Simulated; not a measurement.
System: BiB4As3 (ordered alloy, started on the zincblende lattice) (P-43m).

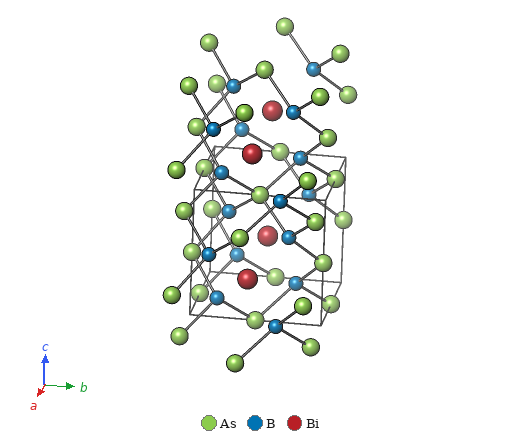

The structure (arsenic green, boron blue, bismuth red). 2×1×2 cells are drawn. Some periodic images of atoms are drawn too.

```cif
data_structure
_symmetry_space_group_name_H-M 'P 1'
_symmetry_Int_Tables_number 1
_cell_length_a 4.9846
_cell_length_b 4.9846
_cell_length_c 4.9846
_cell_angle_alpha 90.000
_cell_angle_beta 90.000
_cell_angle_gamma 90.000
_cell_volume 123.85
loop_
_atom_site_label
_atom_site_type_symbol
_atom_site_fract_x
_atom_site_fract_y
_atom_site_fract_z
_atom_site_occupancy
As1 As 0.50000 0.00000 0.00000 1
B2 B 0.23580 0.76420 0.76420 1
As3 As 0.00000 0.50000 0.00000 1
B4 B 0.76420 0.23580 0.76420 1
As5 As 0.00000 0.00000 0.50000 1
B6 B 0.76420 0.76420 0.23580 1
Bi7 Bi 0.50000 0.50000 0.50000 1
B8 B 0.23580 0.23580 0.23580 1
```

The structure was relaxed with PBE. The runs that relaxed it are not among those shown. Spin-orbit coupling is left out unless a run names it. PAW set soft_2, made with PBE.

Gaps computed with an electronic-structure code without a self-energy: PBE 0.56 eV, PBE+SOC 0.38 eV and HSE06 1.16 eV.

**Question.** Estimate the G0W0@PBE gap with 4×4×4 mesh, 416 empty bands, screening to 130 eV, default PAW files.

About 1.08 eV: on its mesh the run moves the gap from 0.56 eV by +0.52 eV. Among the scalar-relativistic levels given, HSE06 is nearest (+0.08 eV). Spin-orbit coupling is not in that value; its −0.17 eV at the PBE level would bring it to about 0.91 eV. Bands and cutoff are finite, so the gap is not at the basis limit. The miss can reach some tenths of an eV and take either sign; the mesh is an error of its own. The 4×4×4 mesh is coarse for this cell (its supercell is 20 Å along the shortest edge). The RPA ε∞ on it, from the PBE start, is 11.50; such meshes misread the long-range screening, most where the gap is narrow. Where an edge is built on 6p states of lead, bismuth or thallium, scalar-relativistic gaps usually stand too wide, by a few tenths to over one eV. The many-body steps are scalar-relativistic: spin-orbit coupling is not in them.

Measured cost of this study's runs, whether or not they are used above (BiB4As3, 8 atoms, cutoff 420 eV), all on 4 threads of Arm Neoverse V1, shared host:

| run | level | k-mesh | empty bands | screening cutoff | frequencies | wall time |
| --- | --- | --- | --- | --- | --- | --- |
| SCF and bands | PBE | 6×6×6 | – | – | – | 8.1 s |
| G0W0 | PBE | 4×4×4 | 416 | 130 eV | contour deformation | 4.8 min |
| SCF and bands | HSE06 | 4×4×4 | – | – | – | 56 s |
| SCF and bands | PBE, spin-orbit | 6×6×6 | – | – | – | 26 s |

[Paths, hosts, dates, memory and timing lines, banners, echoed tables and standing remarks are left out of the program output.]

[Logs are printed without paths, hosts, clocks, repeated set-up lines and the standing remarks that a program may print on its own settings, such as how far it seeks lower states.]

[Runs of the session that timed out or met a known fault of the program may be left out.]

[Cells called generated may have been cut or substituted from an entry of the Crystallography Open Database or the Materials Project.]

[Hosts, paths, dates, database ids (printed as entryN), source tags and the programs' standing remarks are cut or masked in the printed files.]
